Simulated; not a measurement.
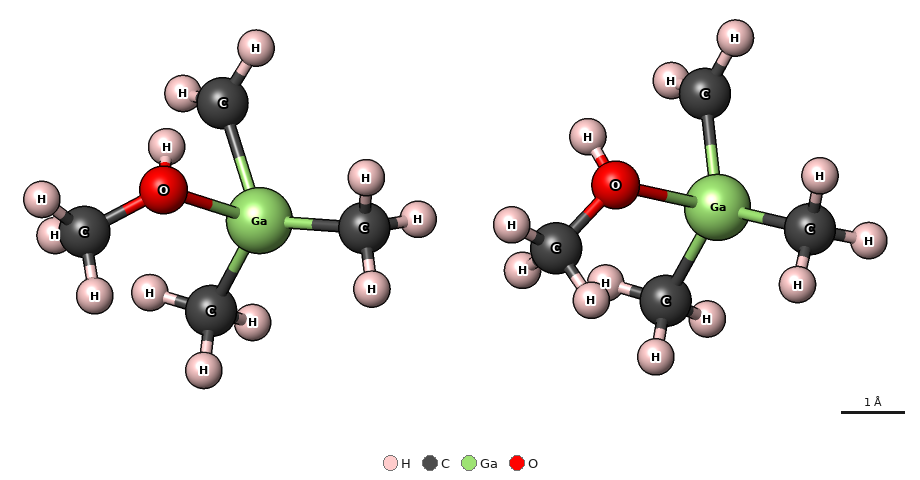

Two geometries of C₄H₁₂GaO (multiplicity 2) (started from a transition state, displaced along its imaginary mode), drawn at one scale. One is the start of a relaxation, the other its converged end. Style: ball-and-stick. Shown from a free direction.

Computed with UKS PBE0-D4/def2-TZVP. Settings: force threshold 0.005 eV/Å; at most 200 steps.

Q: Which of the two is the end point?

A: The right one is the relaxed one. After 29 accepted moves (30 points after the start) the energy has fallen by 41.7 kJ/mol. The largest force component goes from 3.6 to 0.0041 eV/Å. The line search rejected the trial step at point 11 of the run, counted from 0. An H atom moves most after the best rigid fit: 0.66 Å. By element the largest moves are H 0.66 Å, C 0.52 Å, Ga 0.26 Å, O 0.19 Å. Among the contacts that change: Ga–O 2.145 → 2.214 Å, C–Ga 2.038 → 1.973 Å, H–O 0.922 → 0.963 Å, C–H 1.061 → 1.090 Å. Bond angles that change, for instance: H–O–Ga 72.0° → 102.0°, C–Ga–O 76.6° → 91.8°, C–Ga–O 105.5° → 98.5°. Among other motions, groups turn about Ga–O by about 20°. The run took about 90 s of wall time on a shared GPU.

Hardware: one NVIDIA H100 GPU, with 4 threads of AMD EPYC 7R13. The host and GPU were shared, and the program was a development build.
